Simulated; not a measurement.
## Molecular dynamics of MoHClF$_{5}$ (part 1 of 4)

- system: MoHClF$_{5}$, multiplicity 2
- method: UKS PBE/def2-SVP

It belongs to a series of runs on one base structure; here: dynamics from the highest image of the converged band. Figures and captions count atoms from 1; the log counts them from 0 in places.

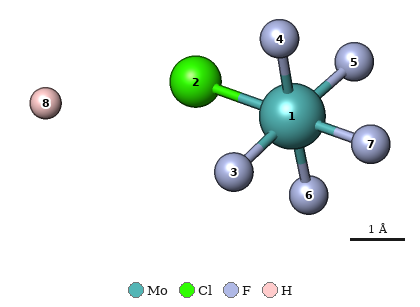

*The structure as given in the input (ball-and-stick view, seen at a tilt; atoms are numbered from 1 in the order of the input). Sticks mark near contacts.*

Bond lengths as drawn: Cl–Mo 2.29 Å and F–Mo 1.85 Å.

Input:
```yaml
crystal:
  periodic: [false, false, false]
  atoms:
    - { symbol: Mo, position_ang: [-0.030187, 0.057163, -0.119024] }
    - { symbol: Cl, position_ang: [-0.185229, 0.353682, 2.142836] }
    - { symbol: F, position_ang: [1.814418, 0.057465, -0.034511] }
    - { symbol: F, position_ang: [-0.017093, 1.882481, -0.39818] }
    - { symbol: F, position_ang: [-1.86928, 0.044953, -0.284488] }
    - { symbol: F, position_ang: [-0.037147, -1.778766, 0.078643] }
    - { symbol: F, position_ang: [0.09444, -0.181087, -1.951885] }
    - { symbol: H, position_ang: [0.230078, -0.435891, 5.586607] }
magnetization:
  spin_polarized: true
  initial_magnetization: 1
basis:
  gaussian: { orbitals: def2-SVP }
hamiltonian:
  xc: pbe
md:
  timestep: 0.5
  n_steps: 200
  ensemble: nve
  temperature: 100.0
  initial_velocities: maxwell_boltzmann
  seed: 10603
```

Run as:
```bash
dft run input.yaml --threads 4 --pin off --max-ram 5120MiB --backend cpu --events-out ev --progress --plain --runs-dir out
```

Output:
```
Engine: dft, aarch64-unknown-linux-gnu
Functional definition: PBE
  parameter kappa = 0.804
  parameter beta = 0.06672455060314922
  exchange = pbe_x(kappa = kappa, mu = beta*pi^2/3)
  correlation = pbe_c(beta = beta)
1296 factors; their error is unknown
mean field evaluation 1: about -27939.3974 eV, gradient 5.8e1 eV
mean field evaluation 2: about -27655.3056 eV, gradient 2.4e2 eV
mean field evaluation 4: about -27927.9967 eV, gradient 8.5e1 eV
mean field evaluation 8: about -27951.6742 eV, gradient 6.3e-1 eV
mean field evaluation 16: about -27951.6132 eV, gradient 4.7e-4 eV
mean field evaluation 32: about -27949.6854 eV, gradient 1.3e1 eV
mean field -27951.61324723 eV, -1027.2028405516 hartree, gradient 5.0e-5 eV, S^2 0.750002; 3 other end points of the search recorded, 0 dependent functions left out
the calculation of the forces begins
reference -27951.61332974 eV, -1027.2028435841 hartree; 39, 38 occupied and 85, 86 virtual orbitals, 1296 factors
md step     0: t =     0.00 fs  T =   100.0 K  F+E_penalty+E_count = -27951.61324723 eV  E_kin = 0.077556 eV  conserved = -27951.53569123 eV  (73 SCF iters)
these checks for a lower state are left out or cut short: starts, cluster_reference, orbital_swaps, neighbouring_geometries, increment
1296 factors; their error is unknown
mean field -27951.61311192 eV, -1027.2028355792 hartree, gradient 1.6e-5 eV, S^2 0.750002; 0 other end points of the search recorded, 0 dependent functions left out
the calculation of the forces begins
reference -27951.61319445 eV, -1027.2028386123 hartree; 39, 38 occupied and 85, 86 virtual orbitals, 1296 factors
md step     1: t =     0.50 fs  T =    99.8 K  F+E_penalty+E_count = -27951.61311192 eV  E_kin = 0.077421 eV  conserved = -27951.53569107 eV  (29 SCF iters)
[... from here on the SCF iterations and repeated set-up lines of each step are left out, up to the last step ...]
md step     2: t =     1.00 fs  T =    99.3 K  F+E_penalty+E_count = -27951.61271805 eV  E_kin = 0.077027 eV  conserved = -27951.53569068 eV  (30 SCF iters)
md step     3: t =     1.50 fs  T =    98.5 K  F+E_penalty+E_count = -27951.61207165 eV  E_kin = 0.076382 eV  conserved = -27951.53569001 eV  (28 SCF iters)
md step     4: t =     2.00 fs  T =    97.3 K  F+E_penalty+E_count = -27951.61118258 eV  E_kin = 0.075493 eV  conserved = -27951.53568917 eV  (30 SCF iters)
md step     5: t =     2.50 fs  T =    95.9 K  F+E_penalty+E_count = -27951.61006406 eV  E_kin = 0.074376 eV  conserved = -27951.53568813 eV  (29 SCF iters)
md step     6: t =     3.00 fs  T =    94.2 K  F+E_penalty+E_count = -27951.60873268 eV  E_kin = 0.073046 eV  conserved = -27951.53568689 eV  (29 SCF iters)
md step     7: t =     3.50 fs  T =    92.2 K  F+E_penalty+E_count = -27951.60720842 eV  E_kin = 0.071522 eV  conserved = -27951.53568593 eV  (30 SCF iters)
md step     8: t =     4.00 fs  T =    90.0 K  F+E_penalty+E_count = -27951.60551270 eV  E_kin = 0.069828 eV  conserved = -27951.53568440 eV  (29 SCF iters)
md step     9: t =     4.50 fs  T =    87.7 K  F+E_penalty+E_count = -27951.60367049 eV  E_kin = 0.067988 eV  conserved = -27951.53568274 eV  (29 SCF iters)
md step    10: t =     5.00 fs  T =    85.1 K  F+E_penalty+E_count = -27951.60170828 eV  E_kin = 0.066027 eV  conserved = -27951.53568099 eV  (29 SCF iters)
md step    11: t =     5.50 fs  T =    82.5 K  F+E_penalty+E_count = -27951.59965399 eV  E_kin = 0.063975 eV  conserved = -27951.53567917 eV  (30 SCF iters)
md step    12: t =     6.00 fs  T =    79.8 K  F+E_penalty+E_count = -27951.59753695 eV  E_kin = 0.061859 eV  conserved = -27951.53567775 eV  (29 SCF iters)
md step    13: t =     6.50 fs  T =    77.0 K  F+E_penalty+E_count = -27951.59538570 eV  E_kin = 0.059710 eV  conserved = -27951.53567591 eV  (28 SCF iters)
md step    14: t =     7.00 fs  T =    74.2 K  F+E_penalty+E_count = -27951.59323008 eV  E_kin = 0.057556 eV  conserved = -27951.53567409 eV  (28 SCF iters)
md step    15: t =     7.50 fs  T =    71.5 K  F+E_penalty+E_count = -27951.59109900 eV  E_kin = 0.055427 eV  conserved = -27951.53567234 eV  (30 SCF iters)
md step    16: t =     8.00 fs  T =    68.8 K  F+E_penalty+E_count = -27951.58902042 eV  E_kin = 0.053350 eV  conserved = -27951.53567068 eV  (30 SCF iters)
md step    17: t =     8.50 fs  T =    66.2 K  F+E_penalty+E_count = -27951.58702085 eV  E_kin = 0.051352 eV  conserved = -27951.53566914 eV  (30 SCF iters)
md step    18: t =     9.00 fs  T =    63.8 K  F+E_penalty+E_count = -27951.58512490 eV  E_kin = 0.049457 eV  conserved = -27951.53566774 eV  (29 SCF iters)
md step    19: t =     9.50 fs  T =    61.5 K  F+E_penalty+E_count = -27951.58335492 eV  E_kin = 0.047688 eV  conserved = -27951.53566650 eV  (28 SCF iters)
md step    20: t =    10.00 fs  T =    59.4 K  F+E_penalty+E_count = -27951.58173062 eV  E_kin = 0.046065 eV  conserved = -27951.53566545 eV  (29 SCF iters)
md step    21: t =    10.50 fs  T =    57.5 K  F+E_penalty+E_count = -27951.58026873 eV  E_kin = 0.044604 eV  conserved = -27951.53566460 eV  (29 SCF iters)
md step    22: t =    11.00 fs  T =    55.9 K  F+E_penalty+E_count = -27951.57898279 eV  E_kin = 0.043319 eV  conserved = -27951.53566396 eV  (29 SCF iters)
md step    23: t =    11.50 fs  T =    54.4 K  F+E_penalty+E_count = -27951.57788293 eV  E_kin = 0.042219 eV  conserved = -27951.53566355 eV  (29 SCF iters)
md step    24: t =    12.00 fs  T =    53.3 K  F+E_penalty+E_count = -27951.57697573 eV  E_kin = 0.041312 eV  conserved = -27951.53566336 eV  (29 SCF iters)
md step    25: t =    12.50 fs  T =    52.4 K  F+E_penalty+E_count = -27951.57626418 eV  E_kin = 0.040601 eV  conserved = -27951.53566340 eV  (28 SCF iters)
md step    26: t =    13.00 fs  T =    51.7 K  F+E_penalty+E_count = -27951.57574768 eV  E_kin = 0.040084 eV  conserved = -27951.53566366 eV  (29 SCF iters)
md step    27: t =    13.50 fs  T =    51.3 K  F+E_penalty+E_count = -27951.57542206 eV  E_kin = 0.039758 eV  conserved = -27951.53566413 eV  (28 SCF iters)
md step    28: t =    14.00 fs  T =    51.1 K  F+E_penalty+E_count = -27951.57527990 eV  E_kin = 0.039615 eV  conserved = -27951.53566490 eV  (28 SCF iters)
md step    29: t =    14.50 fs  T =    51.1 K  F+E_penalty+E_count = -27951.57531027 eV  E_kin = 0.039645 eV  conserved = -27951.53566575 eV  (28 SCF iters)
md step    30: t =    15.00 fs  T =    51.4 K  F+E_penalty+E_count = -27951.57549956 eV  E_kin = 0.039833 eV  conserved = -27951.53566678 eV  (29 SCF iters)
md step    31: t =    15.50 fs  T =    51.8 K  F+E_penalty+E_count = -27951.57583142 eV  E_kin = 0.040163 eV  conserved = -27951.53566794 eV  (29 SCF iters)
md step    32: t =    16.00 fs  T =    52.4 K  F+E_penalty+E_count = -27951.57628718 eV  E_kin = 0.040618 eV  conserved = -27951.53566923 eV  (29 SCF iters)
md step    33: t =    16.50 fs  T =    53.1 K  F+E_penalty+E_count = -27951.57684623 eV  E_kin = 0.041176 eV  conserved = -27951.53567061 eV  (30 SCF iters)
md step    34: t =    17.00 fs  T =    53.9 K  F+E_penalty+E_count = -27951.57748644 eV  E_kin = 0.041814 eV  conserved = -27951.53567207 eV  (31 SCF iters)
md step    35: t =    17.50 fs  T =    54.8 K  F+E_penalty+E_count = -27951.57818455 eV  E_kin = 0.042511 eV  conserved = -27951.53567357 eV  (29 SCF iters)
md step    36: t =    18.00 fs  T =    55.8 K  F+E_penalty+E_count = -27951.57891662 eV  E_kin = 0.043242 eV  conserved = -27951.53567506 eV  (30 SCF iters)
md step    37: t =    18.50 fs  T =    56.7 K  F+E_penalty+E_count = -27951.57965850 eV  E_kin = 0.043982 eV  conserved = -27951.53567656 eV  (30 SCF iters)
md step    38: t =    19.00 fs  T =    57.6 K  F+E_penalty+E_count = -27951.58038619 eV  E_kin = 0.044708 eV  conserved = -27951.53567800 eV  (30 SCF iters)
md step    39: t =    19.50 fs  T =    58.5 K  F+E_penalty+E_count = -27951.58107637 eV  E_kin = 0.045397 eV  conserved = -27951.53567940 eV  (30 SCF iters)
md step    40: t =    20.00 fs  T =    59.3 K  F+E_penalty+E_count = -27951.58170665 eV  E_kin = 0.046026 eV  conserved = -27951.53568071 eV  (30 SCF iters)
md step    41: t =    20.50 fs  T =    60.1 K  F+E_penalty+E_count = -27951.58225612 eV  E_kin = 0.046574 eV  conserved = -27951.53568194 eV  (30 SCF iters)
md step    42: t =    21.00 fs  T =    60.6 K  F+E_penalty+E_count = -27951.58270553 eV  E_kin = 0.047023 eV  conserved = -27951.53568301 eV  (29 SCF iters)
md step    43: t =    21.50 fs  T =    61.1 K  F+E_penalty+E_count = -27951.58303686 eV  E_kin = 0.047354 eV  conserved = -27951.53568306 eV  (29 SCF iters)
md step    44: t =    22.00 fs  T =    61.3 K  F+E_penalty+E_count = -27951.58323705 eV  E_kin = 0.047553 eV  conserved = -27951.53568382 eV  (29 SCF iters)
md step    45: t =    22.50 fs  T =    61.4 K  F+E_penalty+E_count = -27951.58329301 eV  E_kin = 0.047609 eV  conserved = -27951.53568441 eV  (29 SCF iters)
md step    46: t =    23.00 fs  T =    61.3 K  F+E_penalty+E_count = -27951.58319519 eV  E_kin = 0.047510 eV  conserved = -27951.53568473 eV  (29 SCF iters)
md step    47: t =    23.50 fs  T =    60.9 K  F+E_penalty+E_count = -27951.58293721 eV  E_kin = 0.047252 eV  conserved = -27951.53568494 eV  (29 SCF iters)
md step    48: t =    24.00 fs  T =    60.4 K  F+E_penalty+E_count = -27951.58251547 eV  E_kin = 0.046831 eV  conserved = -27951.53568497 eV  (67 SCF iters)
md step    49: t =    24.50 fs  T =    59.6 K  F+E_penalty+E_count = -27951.58192952 eV  E_kin = 0.046245 eV  conserved = -27951.53568480 eV  (29 SCF iters)
md step    50: t =    25.00 fs  T =    58.7 K  F+E_penalty+E_count = -27951.58118198 eV  E_kin = 0.045498 eV  conserved = -27951.53568445 eV  (30 SCF iters)
md step    51: t =    25.50 fs  T =    57.5 K  F+E_penalty+E_count = -27951.58027845 eV  E_kin = 0.044595 eV  conserved = -27951.53568382 eV  (30 SCF iters)
md step    52: t =    26.00 fs  T =    56.1 K  F+E_penalty+E_count = -27951.57922774 eV  E_kin = 0.043545 eV  conserved = -27951.53568310 eV  (30 SCF iters)
md step    53: t =    26.50 fs  T =    54.6 K  F+E_penalty+E_count = -27951.57804128 eV  E_kin = 0.042359 eV  conserved = -27951.53568226 eV  (29 SCF iters)
md step    54: t =    27.00 fs  T =    52.9 K  F+E_penalty+E_count = -27951.57673316 eV  E_kin = 0.041052 eV  conserved = -27951.53568128 eV  (29 SCF iters)
md step    55: t =    27.50 fs  T =    51.1 K  F+E_penalty+E_count = -27951.57531986 eV  E_kin = 0.039640 eV  conserved = -27951.53568012 eV  (30 SCF iters)
md step    56: t =    28.00 fs  T =    49.2 K  F+E_penalty+E_count = -27951.57382104 eV  E_kin = 0.038141 eV  conserved = -27951.53567970 eV  (28 SCF iters)
md step    57: t =    28.50 fs  T =    47.2 K  F+E_penalty+E_count = -27951.57225554 eV  E_kin = 0.036577 eV  conserved = -27951.53567826 eV  (28 SCF iters)
md step    58: t =    29.00 fs  T =    45.1 K  F+E_penalty+E_count = -27951.57064652 eV  E_kin = 0.034970 eV  conserved = -27951.53567681 eV  (29 SCF iters)
md step    59: t =    29.50 fs  T =    43.0 K  F+E_penalty+E_count = -27951.56901731 eV  E_kin = 0.033342 eV  conserved = -27951.53567530 eV  (30 SCF iters)
md step    60: t =    30.00 fs  T =    40.9 K  F+E_penalty+E_count = -27951.56739214 eV  E_kin = 0.031718 eV  conserved = -27951.53567376 eV  (29 SCF iters)
md step    61: t =    30.50 fs  T =    38.8 K  F+E_penalty+E_count = -27951.56579563 eV  E_kin = 0.030123 eV  conserved = -27951.53567221 eV  (28 SCF iters)
md step    62: t =    31.00 fs  T =    36.9 K  F+E_penalty+E_count = -27951.56425248 eV  E_kin = 0.028582 eV  conserved = -27951.53567069 eV  (29 SCF iters)
md step    63: t =    31.50 fs  T =    35.0 K  F+E_penalty+E_count = -27951.56278694 eV  E_kin = 0.027118 eV  conserved = -27951.53566922 eV  (29 SCF iters)
md step    64: t =    32.00 fs  T =    33.2 K  F+E_penalty+E_count = -27951.56142247 eV  E_kin = 0.025755 eV  conserved = -27951.53566783 eV  (30 SCF iters)
md step    65: t =    32.50 fs  T =    31.6 K  F+E_penalty+E_count = -27951.56018128 eV  E_kin = 0.024515 eV  conserved = -27951.53566654 eV  (30 SCF iters)
md step    66: t =    33.00 fs  T =    30.2 K  F+E_penalty+E_count = -27951.55908402 eV  E_kin = 0.023419 eV  conserved = -27951.53566538 eV  (30 SCF iters)
md step    67: t =    33.50 fs  T =    29.0 K  F+E_penalty+E_count = -27951.55814929 eV  E_kin = 0.022485 eV  conserved = -27951.53566436 eV  (30 SCF iters)
md step    68: t =    34.00 fs  T =    28.0 K  F+E_penalty+E_count = -27951.55739342 eV  E_kin = 0.021730 eV  conserved = -27951.53566350 eV  (29 SCF iters)
md step    69: t =    34.50 fs  T =    27.3 K  F+E_penalty+E_count = -27951.55683010 eV  E_kin = 0.021167 eV  conserved = -27951.53566282 eV  (29 SCF iters)
md step    70: t =    35.00 fs  T =    26.8 K  F+E_penalty+E_count = -27951.55647014 eV  E_kin = 0.020808 eV  conserved = -27951.53566233 eV  (29 SCF iters)
md step    71: t =    35.50 fs  T =    26.6 K  F+E_penalty+E_count = -27951.55632130 eV  E_kin = 0.020659 eV  conserved = -27951.53566205 eV  (28 SCF iters)
md step    72: t =    36.00 fs  T =    26.7 K  F+E_penalty+E_count = -27951.55638807 eV  E_kin = 0.020726 eV  conserved = -27951.53566197 eV  (30 SCF iters)
md step    73: t =    36.50 fs  T =    27.1 K  F+E_penalty+E_count = -27951.55667165 eV  E_kin = 0.021010 eV  conserved = -27951.53566211 eV  (29 SCF iters)
md step    74: t =    37.00 fs  T =    27.7 K  F+E_penalty+E_count = -27951.55716987 eV  E_kin = 0.021507 eV  conserved = -27951.53566245 eV  (29 SCF iters)
md step    75: t =    37.50 fs  T =    28.6 K  F+E_penalty+E_count = -27951.55787684 eV  E_kin = 0.022214 eV  conserved = -27951.53566257 eV  (29 SCF iters)
md step    76: t =    38.00 fs  T =    29.8 K  F+E_penalty+E_count = -27951.55878468 eV  E_kin = 0.023121 eV  conserved = -27951.53566330 eV  (29 SCF iters)
md step    77: t =    38.50 fs  T =    31.2 K  F+E_penalty+E_count = -27951.55988124 eV  E_kin = 0.024217 eV  conserved = -27951.53566422 eV  (29 SCF iters)
md step    78: t =    39.00 fs  T =    32.9 K  F+E_penalty+E_count = -27951.56115189 eV  E_kin = 0.025487 eV  conserved = -27951.53566529 eV  (29 SCF iters)
md step    79: t =    39.50 fs  T =    34.7 K  F+E_penalty+E_count = -27951.56257942 eV  E_kin = 0.026913 eV  conserved = -27951.53566650 eV  (29 SCF iters)
md step    80: t =    40.00 fs  T =    36.7 K  F+E_penalty+E_count = -27951.56414435 eV  E_kin = 0.028477 eV  conserved = -27951.53566780 eV  (29 SCF iters)
md step    81: t =    40.50 fs  T =    38.9 K  F+E_penalty+E_count = -27951.56582535 eV  E_kin = 0.030156 eV  conserved = -27951.53566923 eV  (29 SCF iters)
md step    82: t =    41.00 fs  T =    41.2 K  F+E_penalty+E_count = -27951.56759946 eV  E_kin = 0.031929 eV  conserved = -27951.53567073 eV  (28 SCF iters)
md step    83: t =    41.50 fs  T =    43.5 K  F+E_penalty+E_count = -27951.56944263 eV  E_kin = 0.033770 eV  conserved = -27951.53567228 eV  (29 SCF iters)
md step    84: t =    42.00 fs  T =    46.0 K  F+E_penalty+E_count = -27951.57133010 eV  E_kin = 0.035656 eV  conserved = -27951.53567384 eV  (30 SCF iters)
md step    85: t =    42.50 fs  T =    48.4 K  F+E_penalty+E_count = -27951.57323687 eV  E_kin = 0.037561 eV  conserved = -27951.53567539 eV  (30 SCF iters)
md step    86: t =    43.00 fs  T =    50.9 K  F+E_penalty+E_count = -27951.57513808 eV  E_kin = 0.039461 eV  conserved = -27951.53567691 eV  (30 SCF iters)
md step    87: t =    43.50 fs  T =    53.3 K  F+E_penalty+E_count = -27951.57700945 eV  E_kin = 0.041331 eV  conserved = -27951.53567837 eV  (30 SCF iters)
md step    88: t =    44.00 fs  T =    55.6 K  F+E_penalty+E_count = -27951.57882771 eV  E_kin = 0.043148 eV  conserved = -27951.53567973 eV  (30 SCF iters)
md step    89: t =    44.50 fs  T =    57.9 K  F+E_penalty+E_count = -27951.58057093 eV  E_kin = 0.044890 eV  conserved = -27951.53568099 eV  (30 SCF iters)
md step    90: t =    45.00 fs  T =    60.0 K  F+E_penalty+E_count = -27951.58221890 eV  E_kin = 0.046537 eV  conserved = -27951.53568213 eV  (30 SCF iters)
md step    91: t =    45.50 fs  T =    62.0 K  F+E_penalty+E_count = -27951.58375344 eV  E_kin = 0.048070 eV  conserved = -27951.53568311 eV  (30 SCF iters)
md step    92: t =    46.00 fs  T =    63.8 K  F+E_penalty+E_count = -27951.58515819 eV  E_kin = 0.049475 eV  conserved = -27951.53568350 eV  (31 SCF iters)
md step    93: t =    46.50 fs  T =    65.4 K  F+E_penalty+E_count = -27951.58642062 eV  E_kin = 0.050736 eV  conserved = -27951.53568417 eV  (30 SCF iters)
md step    94: t =    47.00 fs  T =    66.8 K  F+E_penalty+E_count = -27951.58752958 eV  E_kin = 0.051845 eV  conserved = -27951.53568466 eV  (66 SCF iters)
md step    95: t =    47.50 fs  T =    68.1 K  F+E_penalty+E_count = -27951.58847722 eV  E_kin = 0.052792 eV  conserved = -27951.53568507 eV  (31 SCF iters)
md step    96: t =    48.00 fs  T =    69.1 K  F+E_penalty+E_count = -27951.58925827 eV  E_kin = 0.053573 eV  conserved = -27951.53568520 eV  (31 SCF iters)
md step    97: t =    48.50 fs  T =    69.9 K  F+E_penalty+E_count = -27951.58987062 eV  E_kin = 0.054185 eV  conserved = -27951.53568515 eV  (31 SCF iters)
md step    98: t =    49.00 fs  T =    70.4 K  F+E_penalty+E_count = -27951.59031492 eV  E_kin = 0.054630 eV  conserved = -27951.53568493 eV  (30 SCF iters)
md step    99: t =    49.50 fs  T =    70.8 K  F+E_penalty+E_count = -27951.59059460 eV  E_kin = 0.054910 eV  conserved = -27951.53568460 eV  (30 SCF iters)
md step   100: t =    50.00 fs  T =    71.0 K  F+E_penalty+E_count = -27951.59071539 eV  E_kin = 0.055032 eV  conserved = -27951.53568385 eV  (30 SCF iters)
md step   101: t =    50.50 fs  T =    70.9 K  F+E_penalty+E_count = -27951.59068624 eV  E_kin = 0.055003 eV  conserved = -27951.53568317 eV  (30 SCF iters)
md step   102: t =    51.00 fs  T =    70.7 K  F+E_penalty+E_count = -27951.59051774 eV  E_kin = 0.054835 eV  conserved = -27951.53568247 eV  (29 SCF iters)
md step   103: t =    51.50 fs  T =    70.3 K  F+E_penalty+E_count = -27951.59022243 eV  E_kin = 0.054541 eV  conserved = -27951.53568156 eV  (29 SCF iters)
md step   104: t =    52.00 fs  T =    69.8 K  F+E_penalty+E_count = -27951.58981526 eV  E_kin = 0.054134 eV  conserved = -27951.53568100 eV  (31 SCF iters)
md step   105: t =    52.50 fs  T =    69.2 K  F+E_penalty+E_count = -27951.58931120 eV  E_kin = 0.053631 eV  conserved = -27951.53567993 eV  (31 SCF iters)
md step   106: t =    53.00 fs  T =    68.4 K  F+E_penalty+E_count = -27951.58872765 eV  E_kin = 0.053049 eV  conserved = -27951.53567882 eV  (31 SCF iters)
md step   107: t =    53.50 fs  T =    67.6 K  F+E_penalty+E_count = -27951.58808224 eV  E_kin = 0.052405 eV  conserved = -27951.53567759 eV  (31 SCF iters)
md step   108: t =    54.00 fs  T =    66.7 K  F+E_penalty+E_count = -27951.58739327 eV  E_kin = 0.051717 eV  conserved = -27951.53567644 eV  (31 SCF iters)
```

Run time: the PBE/def2-SVP dynamics run behind this (8 atoms in its input) took 11 min of wall time on 4 threads of Arm Neoverse V1, with a peak memory of 0.25 GiB. The host was shared, and the program was a development build.
